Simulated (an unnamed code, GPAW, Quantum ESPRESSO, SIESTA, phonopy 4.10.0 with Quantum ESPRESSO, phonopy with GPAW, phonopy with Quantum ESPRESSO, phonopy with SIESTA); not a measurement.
## BiB: vibrational entropy S against temperature, fitted and tested on a withheld row

System: BiB, 1 B and 1 Bi in the cell, space group Fm-3m. Cell as run: a = 3.651, b = 3.651, c = 3.651 Å, angles 60.0, 60.0, 60.0°, 2 atoms.

Method: DFT LDA, scalar-relativistic, plane waves, JTH PAW pseudopotentials (phonopy 4.10.0 with Quantum ESPRESSO 7.5). Settings shared by all rows: X LDA, P JTH PAW, cutoff 40 Ry, smearing width 0.00735 Ry, 6×6×6 k-mesh, own relaxed cell on, 2×2×2 supercell, displacement 0.02 Å, n displaced cells 2. These are harmonic frequencies at zero temperature: anharmonic shifts and linewidths and thermal expansion are left out. Spin-orbit coupling is left out, which can matter for the heavy elements here. The q mesh stands for a supercell only 7.3 Å across, so branches between the solved wavevectors are rough.

Harmonic thermodynamic functions per atom, summed by phonopy over a mesh off the zone centre; melting is ignored.

The table, with one value held back:

| temperature (K) | vibrational entropy S (J/mol-atom/K) |
| --- | --- |
| 0 | 0.00 |
| 50 | 5.38 |
| 100 | 13.24 |
| 200 | 25.64 |
| 300 | ? |
| 400 | 41.26 |
| 500 | 46.61 |
| 600 | 51.04 |
| 700 | 54.81 |
| 800 | 58.09 |
| 900 | 61.00 |
| 1000 | 63.60 |

Fit the rows given and predict the vibrational entropy S at temperature = 300 K.

**Law.** At high temperature the harmonic entropy is S = 3R [ln(T/θ₀) + 1] + b/T², with kθ₀ the geometric mean of ħω, so S − 3R ln T is a straight line in 1/T² (3R = 24.943 J/(mol K), T in K). Only rows from 300 K up are used. In symbols, S − 3R ln T = c0 + c1 (10⁴/T²), with vibrational entropy S in J/mol-atom/K.

**Fit.** Least squares on 7 rows: the means are 0.026951 for 10⁴/T² and -108.533 for S − 3R ln T; the sums about the means are Sxx = 0.00210642 and Sxy = 0.0206378. So c1 = Sxy/Sxx = 9.7975 and c0 = -108.533 − c1 × 0.026951 = -108.797.

| temperature (K) | 10⁴/T² | S − 3R ln T | computed | fit | computed − fit |
| --- | --- | --- | --- | --- | --- |
| 400 | 0.0625 | -108.1875 | 41.26 | 41.263 | -0.003 |
| 500 | 0.04 | -108.4035 | 46.61 | 46.608 | 0.002 |
| 600 | 0.027778 | -108.5212 | 51.04 | 51.036 | 0.004 |
| 700 | 0.020408 | -108.5962 | 54.81 | 54.809 | 0.001 |
| 800 | 0.015625 | -108.6469 | 58.09 | 58.093 | -0.003 |
| 900 | 0.012346 | -108.6749 | 61.00 | 60.999 | 0.001 |
| 1000 | 0.01 | -108.7029 | 63.60 | 63.604 | -0.004 |

The intercept is 3R (1 − ln θ₀), so θ₀ = exp(1 − c0/3R) = 213 K, or 148 cm⁻¹.

**Prediction.** At temperature = 300 K, 10⁴/T² = 0.11111, the fit gives S − 3R ln T = -107.7084, so the law predicts 34.563 J/mol-atom/K. The computed value is 34.54 J/mol-atom/K, 0.023 below the prediction (0.1 % of it). The row lies beyond the fitted rows, so this is an extrapolation.

So the prediction fails: the law follows the fitted rows but not this one.

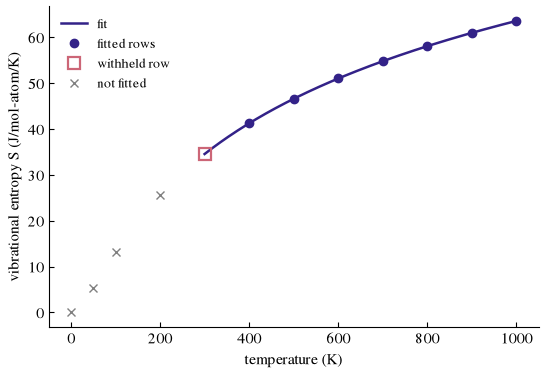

The rows, the fitted law and the withheld row.

Cost of the run (Quantum ESPRESSO, forces on displaced supercells, LDA, BiB, 2 atoms in the unit cell, k-mesh 6×6×6, supercell 2×2×2): 5.7 min of wall time on 4 threads of AMD EPYC 9R45 (Zen 5), shared host.

[Hosts, paths, dates, database ids (printed as entryN), source tags and the programs' standing remarks are cut or masked in the printed files.]
